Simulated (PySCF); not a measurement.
**Two runs on C₂H₄**

System: C₂H₄, SMILES C=C.
Method of the first run: TDDFT PBE0/6-31G*, vertical, gas phase, core orbitals frozen in the response (PySCF 2.14.0).

The geometry comes from this level: PBE0-D3(BJ)/def2-SVP. Text and figures count atoms from 1; the logs count them from 0 in places.

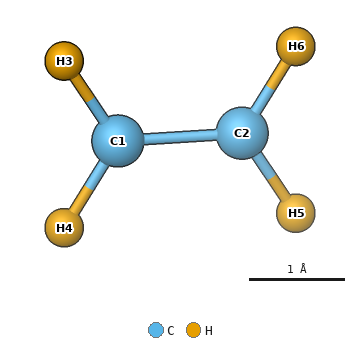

The input geometry (ball-and-stick view, seen at a tilt; atoms are numbered from 1 in the order of the input).

Input, the first run:
```
{"job": {"kind": "uv", "xc": "PBE0", "basis": "6-31G*"}, "charge": 0, "multiplicity": 1}
C     -0.664051    -0.038822    -0.011674
C      0.664051     0.038822     0.011674
H     -1.294231     0.845646     0.122910
H     -1.181764    -0.990457    -0.166201
H      1.294231    -0.845646    -0.122910
H      1.181764     0.990457     0.166201
```

The first line tells a small driver script what to run in PySCF; the rest is the geometry in Å.

Hardware: 1 CPU thread, shared host.

Output (the first run):
```
coarse grid: 4656 points
cycle   1  E = -78.4758956510  dE = -8.376e-03  |g| = 2.699e-01  |ddm| = 1.970e+00
cycle   2  E = -78.4783156788  dE = -2.420e-03  |g| = 2.553e-01  |ddm| = 4.881e-01
cycle   3  E = -78.4963195156  dE = -1.800e-02  |g| = 3.874e-03  |ddm| = 2.383e-01
cycle   4  E = -78.4963244690  dE = -4.953e-06  |g| = 8.008e-04  |ddm| = 5.008e-03
final grid: 43904 points
cycle   5  E = -78.4782421219  dE = -6.368e-06  |g| = 4.416e-03  |ddm| = 1.002e-02
cycle   6  E = -78.4782426439  dE = -5.220e-07  |g| = 4.281e-03  |ddm| = 8.147e-03
cycle   7  E = -78.4782476937  dE = -5.050e-06  |g| = 5.092e-05  |ddm| = 3.821e-03
cycle   8  E = -78.4782476944  dE = -6.501e-10  |g| = 8.854e-06  |ddm| = 4.937e-05
converged SCF energy = -78.4782476944

Static polarisability (au): isotropic 20.034, principal 8.533 20.584 30.987

Singlet excitations
state   eV       nm        f      main configurations
  1   8.3682    148.2   0.35750   H->L 0.97
  2   8.4558    146.6   0.00000   H-1->L 0.98
  3   9.4871    130.7   0.00032   H->L+1 0.99
  4   9.7376    127.3   0.00000   H->L+2 0.98
  5   9.8744    125.6   0.00000   H-2->L 0.95
  6  10.6607    116.3   0.00000   H->L+3 0.95
  7  11.4626    108.2   0.00000   H-3->L 0.99
  8  11.9254    104.0   0.00000   H-1->L+1 1.00
  9  12.7101     97.5   0.48055   H-1->L+2 0.98
 10  12.8231     96.7   0.00000   H->L+4 0.99

Triplet excitations (Tamm-Dancoff, eV): 4.3970 7.8745 9.0702 9.1965
```

For the second run the input was changed thus:
```diff
-"basis": "6-31G*"
+"basis": "def2-TZVP"
```

Predict how the results change.

The total energy of the second run is 21.1 kcal/mol lower, which measures the change of settings and not a stability. The HOMO goes from −7.56 to −7.87 eV. The LUMO goes from 0.71 to 0.10 eV. The lowest excitation goes from 8.37 to 7.81 eV. The strongest computed line goes from 12.71 to 7.81 eV (the strongest in each run, whichever transition that is). The SCF takes 9 iterations against 8. The basis functions go from 36 to 86.

Output (the second run):
```
coarse grid: 4656 points
cycle   1  E = -78.4971670368  dE = -1.277e-02  |g| = 2.711e-01  |ddm| = 1.566e+00
cycle   2  E = -78.4958888730  dE =  1.278e-03  |g| = 2.835e-01  |ddm| = 3.483e-01
cycle   3  E = -78.5171892890  dE = -2.130e-02  |g| = 4.783e-03  |ddm| = 1.859e-01
cycle   4  E = -78.5171962386  dE = -6.950e-06  |g| = 6.082e-04  |ddm| = 4.761e-03
final grid: 43904 points
cycle   5  E = -78.5119367984  dE = -1.854e-05  |g| = 4.644e-03  |ddm| = 2.285e-02
cycle   6  E = -78.5119364167  dE =  3.817e-07  |g| = 4.738e-03  |ddm| = 5.920e-03
cycle   7  E = -78.5119422329  dE = -5.816e-06  |g| = 1.055e-04  |ddm| = 2.973e-03
cycle   8  E = -78.5119422355  dE = -2.624e-09  |g| = 1.910e-05  |ddm| = 1.083e-04
cycle   9  E = -78.5119422356  dE = -8.508e-11  |g| = 1.706e-06  |ddm| = 2.154e-05
converged SCF energy = -78.5119422356

Static polarisability (au): isotropic 25.180, principal 17.468 23.116 34.957

Singlet excitations
state   eV       nm        f      main configurations
  1   7.8141    158.7   0.35757   H->L 0.97
  2   8.0448    154.1   0.00000   H-1->L 0.98
  3   8.3703    148.1   0.01495   H->L+1 1.00
  4   8.9060    139.2   0.00000   H->L+2 0.98
  5   9.1985    134.8   0.00000   H->L+3 0.95
  6   9.6528    128.4   0.00000   H-2->L 0.94
  7  10.5013    118.1   0.00000   H-1->L+1 0.99
  8  10.8415    114.4   0.00000   H->L+4 0.92, H-3->L 0.08
  9  11.1376    111.3   0.00000   H-3->L 0.92, H->L+4 0.08
 10  11.3536    109.2   0.25337   H-1->L+3 0.98

Triplet excitations (Tamm-Dancoff, eV): 4.3628 7.4548 8.1134 8.6593
```

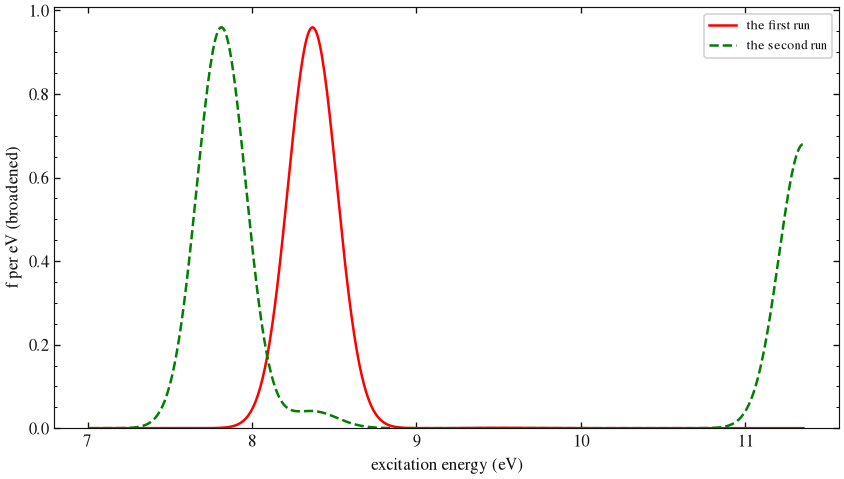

Absorption of the two runs from their computed states, each broadened by a Gaussian of 0.35 eV full width; the range ends where the shorter list of states ends.

The two runs side by side:

| quantity | the first run | the second run |
| --- | --- | --- |
| outcome | converged | converged |
| total energy (hartree) | −78.478248 | −78.511942 |
| HOMO (eV) | −7.56 | −7.87 |
| LUMO (eV) | 0.71 | 0.10 |
| dipole moment (D) | 0.00 | 0.00 |
| lowest excitation (eV) | 8.37 | 7.81 |
| SCF iterations | 8 | 9 |
| strongest computed line (eV) | 12.71 | 7.81 |
| basis functions | 36 | 86 |
| wall time (shared host) | 1.6 s | 3.2 s |
